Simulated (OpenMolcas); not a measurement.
Exact exchange and the electronic atomisation energy of C2H3F2

C2H3F2: 7 atoms, total charge 0, spin state doublet. SMILES: `[CH2]C(F)F`. The coordinates come from a PBE0-D4/def2-TZVP relaxation. This is one conformer, not always the lowest.

The electronic atomisation energy y, in eV, basis def2-SVPD; a is the functional's share of exact exchange. Programs: OpenMolcas 26.06.

```
functional     program     a  y (eV)
     UTPSS  OpenMolcas     0   27.72
  U-revPBE  OpenMolcas     0   27.27
    UB3LYP  OpenMolcas   0.2   27.35
     UPBE0  OpenMolcas  0.25       ?
    UBHLYP  OpenMolcas   0.5   26.37
```

Q: Fit y = c + s·a to the known rows and predict UPBE0.

A: 
1. Means of the 4 rows: a = 0.1750, y = 27.178.
2. Σ(Δa)² = 0.1675, Σ(Δa·Δy) = -0.36925, so the slope is -0.36925/0.1675 = -2.2045.
3. Intercept: 27.178 − (-2.2045) × 0.1750 = 27.564. The largest residual of the fit is 0.29.
4. UPBE0: 27.564 + (-2.2045) × 0.25 = 27.01 eV.

The run gave 27.69 eV, so the prediction is off by -0.68 eV, more than the largest residual. The rows mix families of semi-local functionals, which the line can't see.

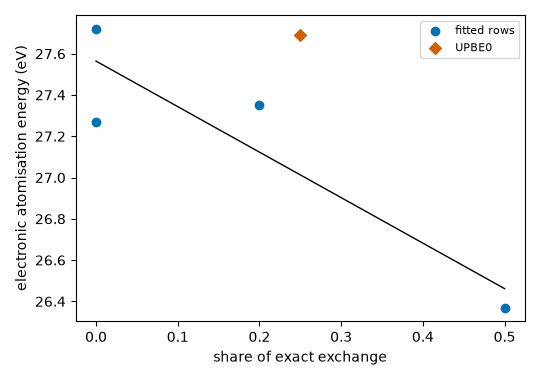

The fitted line, with the withheld row.

Cost: 20 timed runs behind this needed 1.2 s to 1.7 min of wall time each (median 2.2 s), on one thread of Arm Neoverse V2 or Intel Xeon 6975P-C (Granite Rapids). Launch command of the longest: `pymolcas test.inp > test.log`. The hosts were shared, so the times are rough.
